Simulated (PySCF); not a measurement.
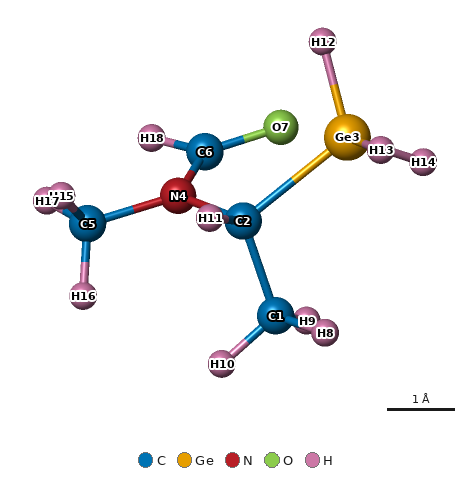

The structure as given in the input (ball-and-stick view, seen at a tilt; atoms are numbered from 1 in the order of the input). Sticks mark near contacts. Bond lengths as drawn: C–C 1.53 Å, C–Ge 2.01 Å, C–H 1.09 to 1.10 Å, C–N 1.33 to 1.45 Å, C–O 1.22 Å and Ge–H 1.48 to 1.52 Å.

# Run report: C4H11GeNO, NMR shielding calculation

The run: NMR shielding calculation of C4H11GeNO, SMILES C[C@@H]([GeH3])N(C)C=O. Method and program: GIAO CAM-B3LYP/pcSseg-1 NMR shielding, non-relativistic, gas phase (PySCF 2.14.0).

The geometry comes from this level: GFN2-xTB. Figures and captions count atoms from 1; the log counts them from 0 in places.

## The input
```
{"job": {"kind": "nmr", "xc": "CAM-B3LYP", "basis": "pcSseg-1", "pop": false}, "charge": 0, "multiplicity": 1}
C      0.097254    -1.381621    -1.082055
C      0.217911    -0.568541     0.203311
Ge     2.124637     0.021794     0.461113
N     -0.709324     0.545975     0.194227
C     -2.075865     0.296295     0.569039
C     -0.281661     1.734801    -0.213660
O      0.864638     1.978625    -0.539410
H      0.811905    -2.202286    -1.057991
H      0.326622    -0.752569    -1.940137
H     -0.902117    -1.798014    -1.209992
H     -0.056909    -1.203798     1.052739
H      2.302168     1.067389     1.509723
H      2.759626    -1.229196     1.054688
H      2.877474     0.292595    -0.789933
H     -2.121304    -0.076829     1.595386
H     -2.528257    -0.448326    -0.090003
H     -2.651819     1.218156     0.503397
H     -1.063736     2.511869    -0.232099
```

The first line tells a small driver script what to run in PySCF; the rest is the geometry in Å.

Launched with:
```bash
OMP_NUM_THREADS=1 python <driver script> task.json out
```

## Log
```
coarse grid: 65632 points
cycle   1  E = -2365.5754390922  dE =  4.288e-01  |g| = 1.186e+00  |ddm| = 3.706e+00
cycle   2  E = -2365.2787310050  dE =  2.967e-01  |g| = 1.707e+00  |ddm| = 1.857e+00
cycle   3  E = -2365.7386043885  dE = -4.599e-01  |g| = 3.103e-01  |ddm| = 1.339e+00
cycle   4  E = -2365.7532952451  dE = -1.469e-02  |g| = 8.399e-02  |ddm| = 2.196e-01
cycle   5  E = -2365.7541317111  dE = -8.365e-04  |g| = 1.447e-02  |ddm| = 5.663e-02
cycle   6  E = -2365.7541722943  dE = -4.058e-05  |g| = 6.915e-03  |ddm| = 1.426e-02
cycle   7  E = -2365.7541816532  dE = -9.359e-06  |g| = 1.284e-03  |ddm| = 5.431e-03
final grid: 139168 points
cycle   8  E = -2365.7541713616  dE = -2.449e-07  |g| = 1.558e-03  |ddm| = 3.523e-03
cycle   9  E = -2365.7541707558  dE =  6.059e-07  |g| = 2.543e-03  |ddm| = 2.432e-03
cycle  10  E = -2365.7541718213  dE = -1.066e-06  |g| = 1.761e-04  |ddm| = 1.583e-03
cycle  11  E = -2365.7541718283  dE = -6.953e-09  |g| = 8.241e-05  |ddm| = 1.828e-04
cycle  12  E = -2365.7541718307  dE = -2.390e-09  |g| = 2.347e-05  |ddm| = 1.766e-04
cycle  13  E = -2365.7541718308  dE = -1.510e-10  |g| = 4.823e-06  |ddm| = 3.465e-05
```

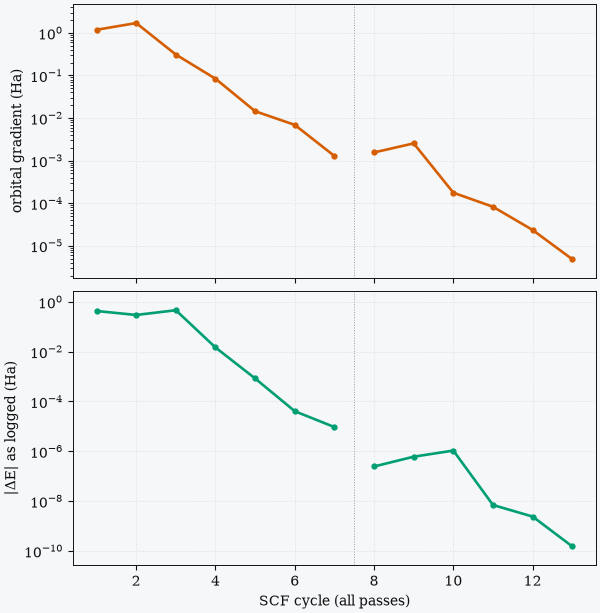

Convergence of the self-consistent field: orbital gradient and size of the energy change against the SCF cycle. The dotted line marks the change from a coarse to the final integration grid. The first 7 cycles use a coarse grid, the final grid takes over at cycle 8, and the field converges after 13 cycles in all.

```
converged SCF energy = -2365.7541718308

GIAO shielding tensors (ppm)
atom      isotropic    diamagn.    paramagn.     s11        s22        s33       span
  0 C      167.812     246.376     -78.564    149.885    168.027    185.524     35.639
  1 C      141.808     247.760    -105.952    119.156    134.666    171.601     52.446
  2 Ge    1534.322    2753.519   -1219.197   1416.578   1514.387   1672.002    255.424
  3 N      125.217     335.530    -210.313     -3.940    169.648    209.942    213.882
  4 C      149.080     243.528     -94.447    123.330    138.106    185.805     62.475
  5 C       14.514     247.530    -233.016    -69.150     38.376     74.315    143.465
  6 O      -66.159     405.508    -471.667   -351.860   -155.513    308.895    660.756
  7 H       30.638      30.255       0.383     25.623     29.023     37.267     11.644
  8 H       30.537      31.293      -0.756     26.171     29.436     36.006      9.835
  9 H       30.105      30.802      -0.698     24.469     28.943     36.902     12.434
 10 H       29.516      33.737      -4.222     26.026     28.889     33.632      7.606
 11 H       27.722      29.679      -1.957     20.879     23.681     38.606     17.726
 12 H       28.161      29.554      -1.393     21.146     23.371     39.965     18.819
 13 H       27.542      29.853      -2.311     21.153     22.929     38.542     17.390
 14 H       28.994      29.582      -0.588     24.199     27.133     35.650     11.452
 15 H       28.571      30.044      -1.472     23.244     27.765     34.705     11.462
 16 H       28.761      29.611      -0.850     25.237     26.755     34.290      9.053
 17 H       23.901      29.560      -5.659     19.754     24.670     27.278      7.524
```

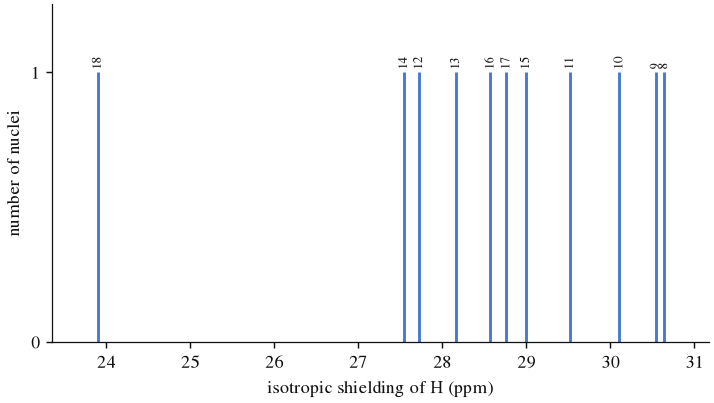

Isotropic shieldings of the hydrogen nuclei in this fixed geometry, labelled by atom number; shielding grows to the right, so chemical shift grows to the left. The least shielded is H18 (23.9 ppm), the most shielded H8 (30.6 ppm).

## Summary

```tsv
quantity	value
outcome	converged
total energy	−2365.754172 hartree
HOMO	−8.47 eV
LUMO	1.63 eV
dipole moment	4.45 D
isotropic shielding, C	14.5 to 167.8 ppm
isotropic shielding, Ge	1534.3 ppm
isotropic shielding, N	125.2 ppm
isotropic shielding, O	−66.2 ppm
isotropic shielding, H	23.9 to 30.6 ppm
hardware	1 CPU thread, shared host
wall time	44 s
peak memory	1.1 GiB
```

Spin–orbit coupling is left out, which matters for the heavy atoms.

Hardware: one thread of Arm Neoverse V1. The machine was shared with other jobs.
